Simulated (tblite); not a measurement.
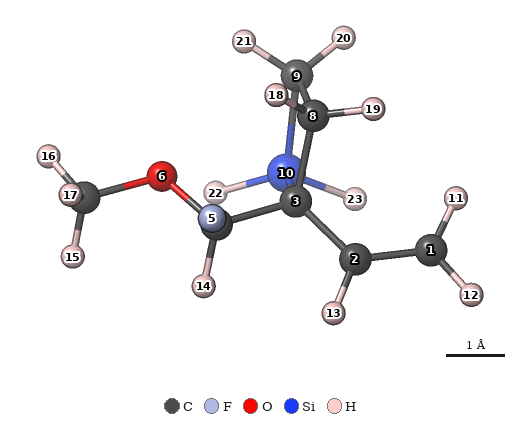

Fig. 1: The input geometry (ball-and-stick view, seen at a tilt; atoms are numbered from 1 in the order of the input).

**Frequency calculation of C7H13FOSi**

System: C7H13FOSi, SMILES C=C[C@@]1([C@@H](F)OC)CC[SiH2]1.
Method: GFN2-xTB harmonic vibrations, gas phase (tblite 0.8.0).

The program's output
```
mode    cm-1     km/mol
  1      57.6      1.52
  2      72.1      0.97
  3      82.9      0.39
  4     101.4      3.51
  5     124.3      3.78
  6     172.0      0.60
  7     188.0      6.61
  8     221.0      2.53
  9     266.3      2.73
 10     312.5      2.83
 11     347.4     15.38
 12     383.8      2.55
 13     422.4      9.22
 14     486.0     21.47
 15     502.1     30.07
 16     555.0      3.73
 17     569.5      4.24
 18     615.6      4.75
 19     632.1    221.28
 20     712.5     54.57
 21     747.1     25.33
 22     766.6     65.90
 23     798.5    200.74
 24     871.0      0.94
 25     875.0     18.45
 26     901.3    109.00
 27     968.1     78.36
 28     991.9     50.62
 29    1002.8     13.11
 30    1015.5      3.20
 31    1034.8      3.05
 32    1057.7      9.83
 33    1116.5    124.65
 34    1134.1     12.22
 35    1156.5      3.07
 36    1174.9     20.17
 37    1187.4     12.01
 38    1213.0      9.49
 39    1216.6     45.15
 40    1284.0     10.68
 41    1310.7      9.47
 42    1319.2     35.36
 43    1333.3     18.33
 44    1400.3      0.94
 45    1412.6      5.68
 46    1456.2      1.80
 47    1462.1      4.56
 48    1480.4      5.74
 49    1484.8      2.85
 50    1694.8     31.78
 51    2251.1    351.27
 52    2315.4    290.57
 53    2795.4     87.13
 54    2920.8     42.63
 55    2958.3     27.95
 56    2998.3      6.37
 57    3008.3     37.12
 58    3021.3     38.48
 59    3023.6     23.12
 60    3033.1     12.38
 61    3034.8     48.14
 62    3103.8     24.26
 63    3130.2     53.49
```

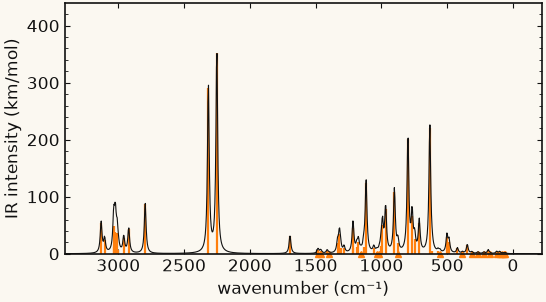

Fig. 2: Harmonic infrared spectrum, unscaled: sticks (degenerate modes added up, dark ones marked on the axis) with a Lorentzian envelope of 16 cm⁻¹ full width, scaled to the tallest stick. 63 modes from 58 to 3130 cm⁻¹, none imaginary. The strongest line is at 2251 cm⁻¹ (351 km/mol).

This output came from the following input.

Input file
```
{"job": {"kind": "ir", "xc": "GFN2-xTB", "basis": "xTB"}, "charge": 0, "multiplicity": 1}
C     -2.755538    -1.194038    -0.671405
C     -1.468365    -1.379601    -0.427382
C     -0.488051    -0.302964    -0.142879
C      0.926951    -0.835177    -0.130904
F      1.343013    -1.198553    -1.412299
O      1.765173     0.140903     0.353206
C      3.094495    -0.274060     0.591358
C     -0.582029     0.969903    -1.020583
C     -0.581452     2.074476     0.054926
Si    -0.745301     0.782952     1.442229
H     -3.200158    -0.213124    -0.693863
H     -3.418503    -2.020299    -0.859509
H     -1.076506    -2.389768    -0.402540
H      1.010517    -1.770308     0.456622
H      3.118442    -1.109505     1.300695
H      3.611376     0.584633     1.013857
H      3.581615    -0.579344    -0.339043
H      0.257456     1.043032    -1.710030
H     -1.499335     0.969210    -1.605115
H     -1.389278     2.793494    -0.061792
H      0.353774     2.628162     0.069188
H      0.239106     0.709374     2.514148
H     -2.102157     0.597587     1.964131
```

The first line tells a small driver script what to run in tblite; the rest is the geometry in Å.

Run as:
```bash
OMP_NUM_THREADS=1 python <driver script> task.json out
```

Results in brief

- outcome: converged
- total energy: −873.3865 eV
- zero-point energy: 113.3470 kcal/mol
- hardware: 1 CPU thread, shared host
- wall time: 0.98 s
- peak memory: 0.18 GiB

Hardware: one thread of Arm Neoverse V2. The machine was shared with other jobs.
